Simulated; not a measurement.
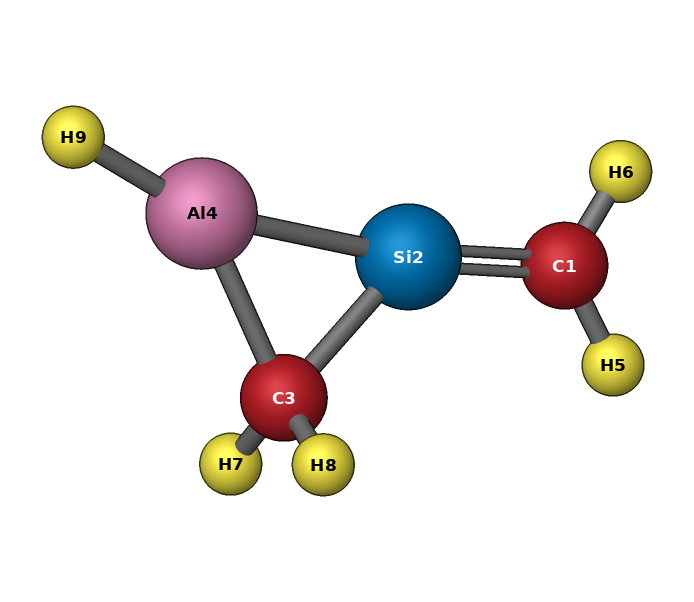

The questions are on Mulliken charges. The computed structure is the end point of a PBE0-D4/def2-TZVP optimisation. No frequency run is at hand to confirm it as a minimum. Properties computed with RKS PBE0-D4/def2-TZVP.

Which atom carries the highest charge (most positive or least negative)?

Answer. Al4 (0.31 e).

And the lowest?

Answer. C1, C3 (−0.50 e).

Give the Mulliken charges atom by atom.

```csv
atom,value (e)
C1,−0.50
Si2,0.16
C3,−0.50
Al4,0.31
H5,0.14
H6,0.15
H7,0.15
H8,0.15
H9,−0.06
```

Mulliken values depend strongly on the basis set and can even reverse the polarity of a bond.

The PBE0-D4/def2-TZVP relaxation behind this (9 atoms in its input) took 63 s of wall time on 2 threads of Arm Neoverse V2. The host was shared, and the program was a development build.
